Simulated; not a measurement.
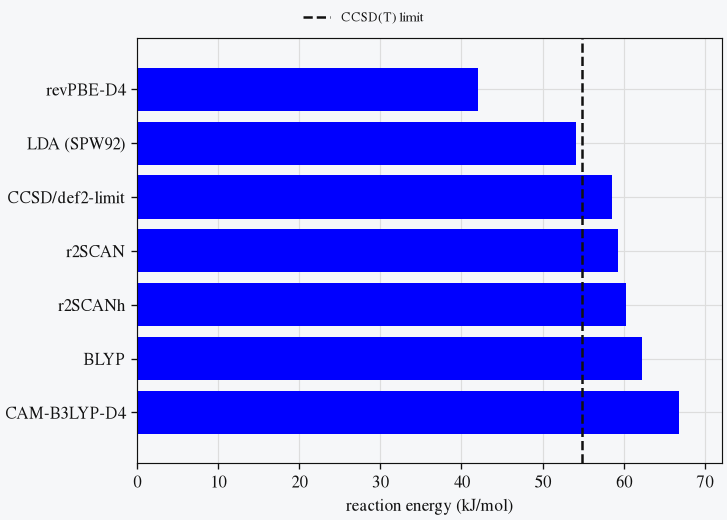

Electronic reaction energy of SiH₃O₃F (O[Si](O)(O)F) + H₂Se ([SeH2]) → SiH₃SeO₂F (O[Si](O)(F)[SeH]) + H₂O (O) (SMILES in brackets) at several levels (functionals in def2-TZVPP unless a basis is named), isolated molecules at PBE0-D4 triple-zeta geometries, minima by their frequencies, no zero-point or thermal terms. The line is frozen-core CCSD(T) at the basis limit (MP2 extrapolated from triple and quadruple zeta, plus CCSD(T) less MP2 in a smaller set). No dispersion term is added to r2SCAN, r2SCANh and BLYP. The limit lies 7.7 kJ/mol from CCSD(T)/def2-TZVPP, so the line itself is uncertain by a part of that.

### What do zero-point energy and temperature add?

Zero-point change 5.1 kJ/mol; at 298.15 K and 1 bar the CCSD(T) limit plus thermal terms gives an enthalpy of reaction of 62.2 and a free energy of 58.6 kJ/mol (harmonic PBE0-D4 modes, ideal gas).

### What range do the values span, the line included?

From 42.0 kJ/mol (revPBE-D4) to 66.8 kJ/mol (CAM-B3LYP-D4).

Caveats: no scalar relativity up to krypton; outer-core shells are correlated without core-valence functions, which makes the correlated values less sure.
